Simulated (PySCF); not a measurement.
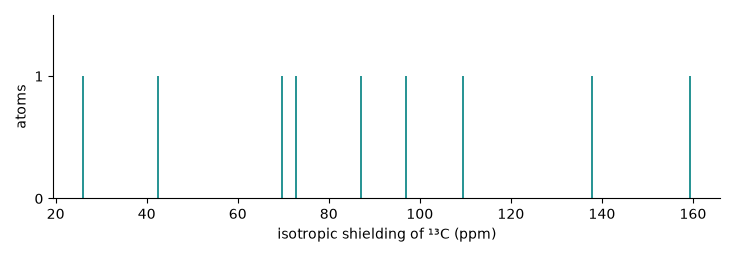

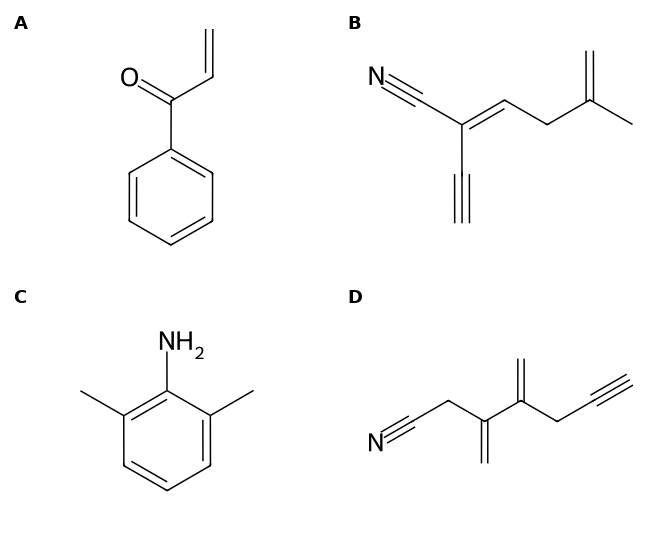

The sticks are computed shieldings of one of the molecules, for one fixed geometry (PBE0-D3(BJ)/def2-SVP) with near-equal lines merged to their mean. Low shielding means a high chemical shift. Method: GIAO KT2/pcSseg-1 NMR shielding, non-relativistic, gas phase (PySCF 2.14.0).

> Which molecule gives this pattern?

B, `C#C/C(C#N)=C\CC(=C)C`. Its 9 C atoms give lines at 26.1, 42.4, 69.7, 72.8, 87.1, 97.0, 109.6, 137.9, 159.3 ppm.

Timing: 4 timed runs behind this (KT2/pcSseg-1 NMR shielding; inputs of 18 to 20 atoms) took 55 to 86 s of wall time each, on one thread (processor not recorded).
